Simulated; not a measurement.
# CaSiS3 (model cell, started as cubic perovskite with Si in the octahedra), mode at Γ of 76.9i cm⁻¹, pattern of space group no. 5: energy from the parent against largest atomic shift, fitted and tested on a withheld row

System: CaSiS3 (model cell, started as cubic perovskite with Si in the octahedra), mode at Γ of 76.9i cm⁻¹, pattern of space group no. 5, 2 Ca, 2 Si and 6 S in the cell. Cell as run: a = 6.162, b = 6.162, c = 6.162 Å, angles 63.7, 63.7, 63.7°, 10 atoms. From the study “CaSiS3 in R-3c, a phase reached by a soft mode: a soft mode frozen in”.

Method: DFT LDA, scalar-relativistic, plane waves, PAW; PAW set soft_1. Settings shared by all rows: cutoff 420 eV, 6×6×6 k-mesh. Each path keeps the symmetry of its pattern, so a lower phase may lie along a pattern not tried. The starting cell was built on a prototype and not taken from a measurement, so the phase need not exist.

The table, with one value held back:

| largest atomic shift (Å) | energy from the parent (meV/atom) |
| --- | --- |
| 0 | 0.000 |
| 0.04 | -0.259 |
| 0.08 | -0.966 |
| 0.14 | -2.385 |
| 0.22 | ? |
| 0.32 | 5.381 |

**Question.** Choose a law, fit it, and give the withheld energy from the parent (largest atomic shift = 0.22 Å).

**Law.** Measured from the parent, where it is zero, the energy is expanded in even powers of the amplitude, as for a mode whose two signs are alike. In symbols, E = c2 u² + c4 u⁴ + c6 u⁶, with energy from the parent in meV/atom.

**Fit.** Least squares on 4 rows gives c2 = -165.293, c4 = 2248.09 and c6 = -1178.98.

```csv
largest atomic shift (Å),computed,fit,computed − fit
0.04,-0.259,-0.2587,-0.0003
0.08,-0.966,-0.9661,0.0001
0.14,-2.385,-2.3850,0.0000
0.32,5.381,5.3810,0.0000
```

The quadratic term is negative, so the parent is unstable along this mode; the fit's minimum lies at u = 0.195 Å, 3.1 meV/atom down.

**Prediction.** At largest atomic shift = 0.22 Å the law predicts -2.8676 meV/atom. The computed value is -2.864 meV/atom, 0.0036 above the prediction (0.1 % of it). The row lies between fitted rows, so this is an interpolation.

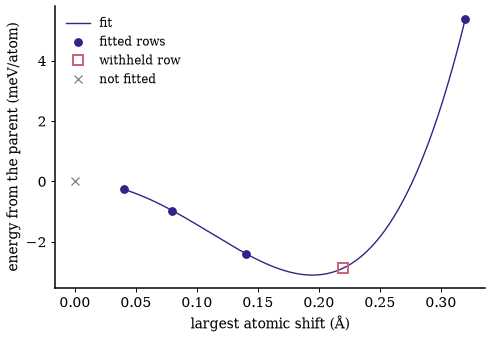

The rows, the fitted law and the withheld row.

Wall times in the study that this comes from, which may hold more runs than are used here (LDA, CaSiS3, cutoff 420 eV), all on 4 threads of Arm Neoverse V1, shared host:

| run | atoms | k-mesh | q-mesh | runs | wall time |
| --- | --- | --- | --- | --- | --- |
| SCF | 5 | 4×4×4 | – | 1 | 0.55 s |
| cell relaxation | 5 | 4×4×4 | – | 1 | 1.8 s |
| cell relaxation | 5 | 8×8×8 | – | 2 | 3.9 to 4.9 s each |
| DFPT phonons | 5 | 8×8×8 | – | 1 | 27 s |
| DFPT phonons | 5 | 8×8×8 | 4×4×4 | 1 | 11 min |
| SCF | 10 | 8×8×8 | – | 26 | 4 to 20 s each |
| cell relaxation | 10 | 8×8×8 | – | 6 | 29 s to 1.9 min each |
| DFPT phonons | 10 | 8×8×8 | – | 2 | 8.3 to 13 min each |
| cell relaxation | 10 | 6×6×6 | – | 3 | 13 s to 5.6 min each |
| DFPT phonons | 10 | 6×6×6 | – | 2 | 4.8 to 11 min each |
| SCF | 20 | 6×6×6 | – | 24 | 22 to 47 s each |
| cell relaxation | 20 | 6×6×6 | – | 3 | 3.7 to 5.5 min each |
| SCF | 10 | 6×6×6 | – | 14 | 4.5 to 16 s each |

[Logs are printed without paths, hosts, clocks, repeated set-up lines and the standing remarks that a program may print on its own settings, such as how far it seeks lower states.]

[Hosts, paths, dates, database ids (printed as entryN), source tags and the programs' standing remarks are cut or masked in the printed files.]
